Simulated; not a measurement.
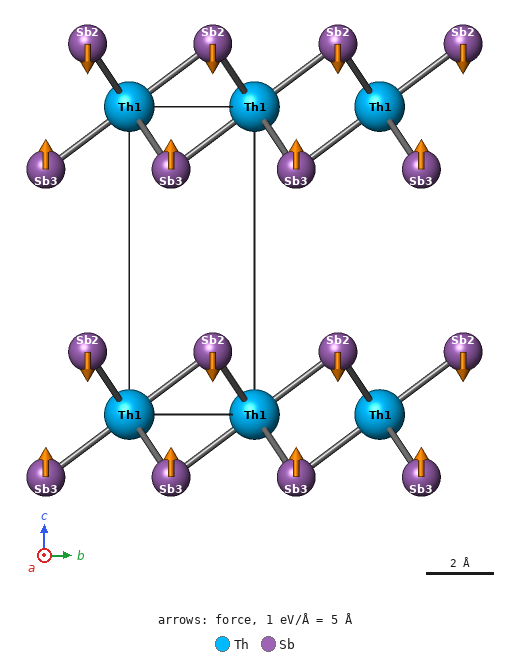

Starting geometry of crystalline ThSb$_{2}$ (built on the CdI2 type) with the computed forces as orange arrows. Style: ball-and-stick. Shown: the cell of the calculation, repeated 1 × 2 × 1 with one cell outlined, along the a axis.

Case: volume × 1.020.

Level of theory: DFT LDA, scalar-relativistic, plane waves, PAW. (plane-wave cutoff 420 eV; k-point mesh 8 × 8 × 4; occupations gaussian; smearing width 0.05 eV; no spin polarisation; cell relaxed at fixed volume; force threshold 0.01 eV/Å; at most 40 steps)

What follows when this structure is relaxed?

Answer. It isn't relaxed: the largest force vector, on Sb atoms, is 0.18 eV/Å. The atoms end up moving mostly along the starting forces (cosine between the two patterns 1.00). The energy falls by 7.5 meV per cell of the calculation in 2 accepted moves (3 points after the start). The largest force component goes from 0.18 to 0.0012 eV/Å. The pressure goes from −1.08 to −0.33 GPa. At 1 point the geometry stayed and the basis and grid were re-selected for the new cell (energy shift of less than 0.05 meV per cell of the calculation at most each time). The largest moves relative to the cell, 0.039 Å, are those of Sb2 and Sb3. Sb3 goes along +c. Th stays in place. The drawn cell changes at constant volume: a = b 4.319 → 4.308 Å (−0.3 %), c 9.202 → 9.252 Å (+0.5 %). Near-neighbour distances that change, for instance: Th1–Sb2 3.119 → 3.097 Å. The space group stays P-3m1 (No. 164).

Timing: the LDA fixed-volume relaxation behind this (3 atoms in its input) needed 22 s (wall time) on 4 threads (processor not recorded). The command was `dft run input.yaml --threads 4 --pin off --max-ram 4096MiB --backend cpu --events-out ev --progress --plain --runs-dir out`. The program was a development build.
